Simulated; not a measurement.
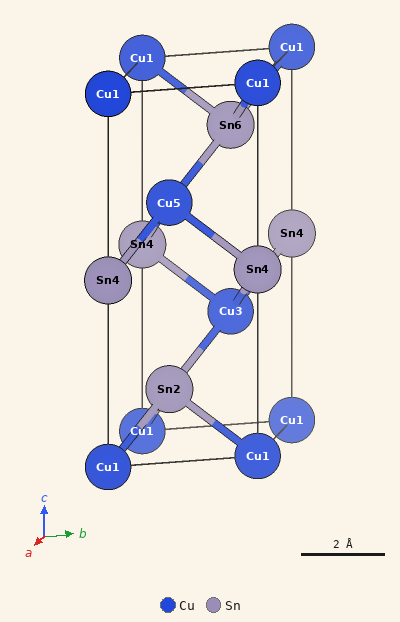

Figure 1. The structure as given in the input (ball-and-stick view of the cell of the calculation, seen slightly off an axis; atoms are numbered from 1 in the order of the input). Near neighbours in the crystal (not all of them lie inside the picture): Cu has 6 Sn at 2.68 Å; Sn has 6 Cu at 2.68 Å.

Run report: CuSn, single-point calculation

CuSn (Fm-3m, 6 atoms in the cell), computed with DFT PBE, scalar-relativistic, plane waves, PAW, no spin polarisation.

The structure was built on a prototype by a generator; it need not be a known phase. Figures and captions count atoms from 1; the log counts them from 0 in places.

**Input file**
```yaml
crystal:
  lattice:
    - [3.795538, 0.0, 0.0]
    - [-1.897769, 3.287032, 0.0]
    - [0.0, 0.0, 9.297131]
  atoms:
    - { symbol: Cu, position: [0.0, 0.0, 0.0] }
    - { symbol: Sn, position: [0.66666667, 0.33333333, 0.16666667] }
    - { symbol: Cu, position: [0.33333333, 0.66666667, 0.33333333] }
    - { symbol: Sn, position: [0.0, 0.0, 0.5] }
    - { symbol: Cu, position: [0.66666667, 0.33333333, 0.66666667] }
    - { symbol: Sn, position: [0.33333333, 0.66666667, 0.83333333] }
basis:
  ecutwfc: 420
kpoints:
  mp_grid: { grid: [6, 6, 2] }
hamiltonian:
  xc: pbe
scf:
  occupations: { method: gaussian, width: 0.1 }
output:
  forces: true
  stress: true
  eigenvalues: true
```

Hardware: 1 thread of Intel Xeon @ 2.50GHz (Skylake/Cascade Lake), 189 GiB of memory available, shared host.

Run as:
```bash
dft run input.yaml --threads 1 --pin off --max-ram 2560MiB --backend cpu --events-out ev --progress --plain --runs-dir out
```

**Output**
```
Engine: dft, x86_64-unknown-linux-gnu
Pseudopotentials: kind: paw
Pseudopotential: Cu, paw, valence charge 19, recommended cutoff 420 eV (normal), Cu.paw
Pseudopotential: Sn, paw, valence charge 14, recommended cutoff 420 eV (normal), Sn.paw
Functional definition: PBE
  parameter kappa = 0.804
  parameter beta = 0.06672455060314922
  exchange = pbe_x(kappa = kappa, mu = beta*pi^2/3)
  correlation = pbe_c(beta = beta)
Crystal: 6 atoms, lattice volume = 115.992 Å³
Basis set: ecut = 420 eV, 2287 PW (Γ), exchange–correlation on 54×54×128 points (8 copies of the dense FFT grid, shifted against one another)
Bands: 60, of which v1, the nominal top of the filled ones, is band 50 counted from 1 (49 counted from 0)
Symmetry: 36 space group operations
Space group: Fm-3m (ITA 225), of the structure as read, at distance tolerance 4.9e-5 Å
k-points: 14 of 72
Non-local potential: Cu, projectors of the file, l = 0: 3, l = 1: 2, l = 2: 3, l = 3: 1
Non-local potential: Sn, projectors of the file, l = 0: 2, l = 1: 2, l = 2: 2, l = 3: 2
PAW form: soft (Blöchl's): semilocal exchange-correlation on the pseudo side does not see the compensation charge
PAW one-centre angular grid: Cu, 590 points (default); XC on 64 Gauss nodes
PAW one-centre angular grid: Sn, 590 points (default); XC on 64 Gauss nodes
Initial density: superposition of atomic densities (neutral atoms: chi_scale 0, normalization atom), corrected by the library's trained network
Initial wavefunctions: pseudopotential atomic-orbital guess
Functional: x = pbe(κ = 0.804, μ = 0.2195149727645171), c = pbe(β = 0.06672455060314922)
SCF iter   1: F=—  HF=-37946.835217 eV  |F-HF|=—  |Δ(HF+E_count)|=         —  Δρ=3.01e-3  dr2=6.25e-3  ethr=1.77e-3  ⟨swp⟩=8.3  Hψ=3422  notcnv=0  defer=6
preconditioner: auto → Kerker (q_TF=auto, 2.657 Å⁻¹)  [metal: Δε(μ)=0.050 eV  Ē_g=15.053 eV  σ=0.100 eV  W_gap=0.27  n_scr=36 (ndim 8)  ℏωp=29.9 eV  f_vac=0.000  D(μ)=5.46/eV (n_scr^D=50)]
SCF iter   2: F=—  HF=-37946.835308 eV  |F-HF|=—  |Δ(HF+E_count)|=   9.17e-5  Δρ=8.84e-4  dr2=8.87e-4  ethr=6.31e-6  ⟨swp⟩=2.1  Hψ=1321  notcnv=0  defer=11
SCF iter   3: F=—  HF=-37946.835436 eV  |F-HF|=—  |Δ(HF+E_count)|=   1.28e-4  Δρ=7.14e-4  dr2=5.31e-4  ethr=8.96e-7  ⟨swp⟩=2.3  Hψ=1411  notcnv=0  defer=11
SCF iter   4: F=—  HF=-37946.835385 eV  |F-HF|=—  |Δ(HF+E_count)|=   5.09e-5  Δρ=1.74e-4  dr2=3.05e-5  ethr=5.36e-7  ⟨swp⟩=2.0  Hψ=1085  notcnv=0  defer=11
SCF iter   5: F=—  HF=-37946.835351 eV  |F-HF|=—  |Δ(HF+E_count)|=   3.41e-5  Δρ=6.40e-5  dr2=8.72e-6  ethr=3.08e-8  ⟨swp⟩=2.0  Hψ=1025  notcnv=0  defer=11
SCF iter   6: F=—  HF=-37946.835350 eV  |F-HF|=—  |Δ(HF+E_count)|=   9.56e-7  Δρ=1.38e-5  dr2=2.53e-7  ethr=8.81e-9  ⟨swp⟩=2.0  Hψ=1105  notcnv=0  defer=11
SCF iter   7: F=-37946.835350 eV  HF=-37946.835350 eV  |F-HF|=1.81e-9  |Δ(HF+E_count)|=   9.31e-8  Δρ=5.40e-6  dr2=2.76e-8  ethr=1.01e-10  ⟨swp⟩=10.2  Hψ=3917  notcnv=0
SCF 1 converged in 7 iterations: F = -37946.835350 eV  dr2 = 2.76e-8
  greatest PAW one-centre occupation: 1.000 electrons in one spin orbital (limit 2), on the Cu atom at site 4 (counted from 0), in its partial waves of l = 0
SCF converged after 7 iterations
Free energy (F): -37946.835350 eV
Harris-Foulkes:  -37946.835350 eV  (|F-HF|=1.81e-9)
Internal energy: -37946.807545 eV  (E = F + TS)
E sigma→0 (E₀):  -37946.821448 eV
Entropy (-TS):   -0.027805 eV (-4.634 meV/atom)
Fermi energy:    12.683514 eV
--- Per-component energies (eV) ---
  E_band       = -1494.323411
  E_kinetic    = 1462.830455
  E_local      = -17149.268110  (includes V_loc(G=0)·N_el)
  E_nonlocal   = 1077.533137
  E_hartree    = 8091.227269
  E_xc         = -1415.185856
  E_vxc        = -633.604479  (∫ρ·V_xc dr)
  E_paw        = -17404.810807  (= ΣΔE_a)
  E_vpaw       = -2434.285260  (= ΣTr[D̂ρ^β])
  E_aug_tail   = 0.000894  (compensation charges beyond the density's cutoff)
  E_ewald      = -12609.134527
  E_smearing   = -0.027805  (= −TS)
  E_closure    = -0.000000  (closes the sum)
  Σ components = -37946.835350   (vs F -37946.835350, Δ=0.00e0)
--- Forces (eV/Å), atoms counted from 1 ---
  atom   1  Cu     0.00000000    -0.00000000     0.00000000
  atom   2  Sn     0.00000000     0.00000000    -0.00000000
  atom   3  Cu     0.00000000    -0.00000000     0.00000000
  atom   4  Sn     0.00000000     0.00000000     0.00000000
  atom   5  Cu    -0.00000000    -0.00000000     0.00000000
  atom   6  Sn     0.00000000     0.00000000     0.00000000
  max |Σ_I F_I| component: 2.62e-26 eV/Å
--- Stress (GPa, compression-positive) ---
        2.584965      -0.000000       0.000000
       -0.000000       2.584965       0.000000
        0.000000       0.000000       4.715940
  P = ⅓ Tr σ = 3.2953 GPa (32.953 kbar)
--- Band table (eV; the first three rows and the last of 14) ---
  k-point 0: bands = ["-100.2821", "-100.2821", "-100.2821", "-57.6657", "-57.6657", "-57.6657", "-57.6657", "-57.6656", "-57.6656", "-57.6470", "-57.6470", "-57.6467", "-8.6791", "-8.6791", "-8.6791", "-8.6791", "-8.6780", "-8.6780", "-8.6524", "-8.6504", "-8.6504", "-8.6462", "-8.6462", "-8.6180", "-8.6180", "-8.6180", "-8.6180", "1.9402", "3.6775", "3.6775", "8.5996", "8.5996", "9.1173", "9.1173", "9.1173", "9.1173", "9.4612", "9.4612", "9.4746", "9.5098", "9.5098", "9.6174", "9.6174", "9.6174", "9.6174", "10.5700", "10.5700", "16.1316", "16.1358", "16.1358", "16.5174", "16.5174", "16.5174", "16.5174", "19.1379", "19.1379", "19.3820", "19.3820", "19.3820", "19.3820"]
  k-point 1: bands = ["-100.2821", "-100.2821", "-100.2821", "-57.6657", "-57.6657", "-57.6656", "-57.6656", "-57.6656", "-57.6656", "-57.6471", "-57.6468", "-57.6468", "-8.6808", "-8.6808", "-8.6770", "-8.6770", "-8.6770", "-8.6770", "-8.6502", "-8.6502", "-8.6444", "-8.6411", "-8.6411", "-8.6411", "-8.6411", "-8.6057", "-8.6057", "2.3832", "2.3832", "5.1652", "6.8348", "8.9988", "8.9988", "9.3641", "9.3641", "9.3641", "9.3641", "9.3682", "9.3682", "9.5229", "9.5229", "9.5229", "9.5229", "9.6671", "9.6671", "9.9819", "13.5080", "13.5080", "16.2041", "16.2041", "16.2041", "16.2041", "16.9124", "16.9124", "18.3623", "18.3623", "18.8428", "19.9896", "19.9896", "20.4908"]
  k-point 2: bands = ["-100.2821", "-100.2821", "-100.2821", "-57.6658", "-57.6658", "-57.6657", "-57.6657", "-57.6657", "-57.6656", "-57.6470", "-57.6470", "-57.6467", "-8.6871", "-8.6819", "-8.6786", "-8.6764", "-8.6741", "-8.6695", "-8.6521", "-8.6508", "-8.6433", "-8.6411", "-8.6396", "-8.6204", "-8.6172", "-8.6156", "-8.6083", "2.3338", "4.0225", "4.0332", "8.5513", "8.5668", "9.0860", "9.1280", "9.1412", "9.2476", "9.3447", "9.3844", "9.4203", "9.5066", "9.5215", "9.5964", "9.6087", "9.6649", "9.6910", "10.8006", "10.8704", "13.2026", "13.9387", "14.4955", "14.9619", "15.6997", "16.3160", "16.7241", "16.9149", "18.3712", "19.5538", "20.2734", "20.5660", "20.8393"]
  k-point 13: bands = ["-100.2821", "-100.2821", "-100.2821", "-57.6659", "-57.6659", "-57.6659", "-57.6659", "-57.6659", "-57.6659", "-57.6469", "-57.6469", "-57.6469", "-8.6953", "-8.6953", "-8.6953", "-8.6649", "-8.6649", "-8.6649", "-8.6324", "-8.6324", "-8.6324", "-8.6248", "-8.6248", "-8.6248", "-8.5948", "-8.5948", "-8.5948", "5.7131", "5.7131", "5.7131", "8.0198", "8.0198", "8.0198", "8.9669", "8.9669", "8.9669", "9.1292", "9.1292", "9.1292", "9.7092", "9.7092", "9.7092", "9.9039", "9.9039", "9.9039", "10.0228", "10.0228", "10.0228", "12.1348", "12.1348", "12.1348", "12.4780", "12.4780", "12.4780", "19.2875", "19.2875", "19.2875", "19.6763", "19.6763", "19.6763"]
```

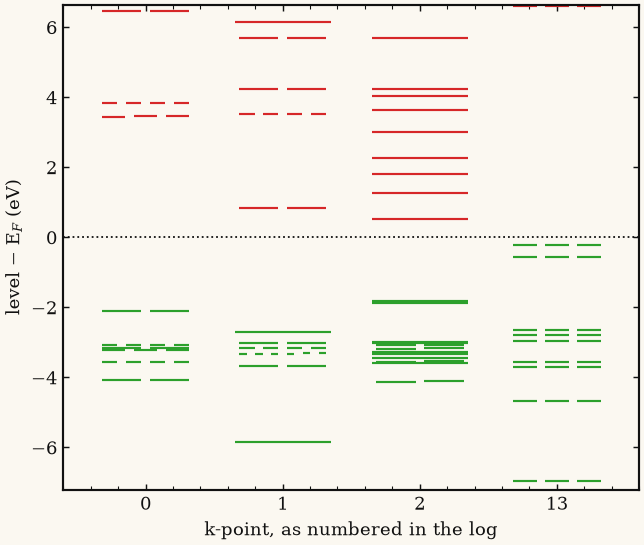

Figure 2. Kohn–Sham levels near the Fermi level (dotted) at the few k-points that the log prints; levels within 0.02 eV of each other stand side by side. The system is metallic on the full mesh.

**Summary**

```csv
quantity,value
outcome,converged
space group (tolerance 0.01 Å),Fm-3m (225)
electrons treated,99
free energy,−37946.8354 eV
Fermi energy,12.684 eV
gap on the k-point mesh,none (metallic)
pressure,3.30 GPa
largest force (length of the vector),under 0.001 eV/Å
wall time,13 s
peak memory,0.42 GiB
```
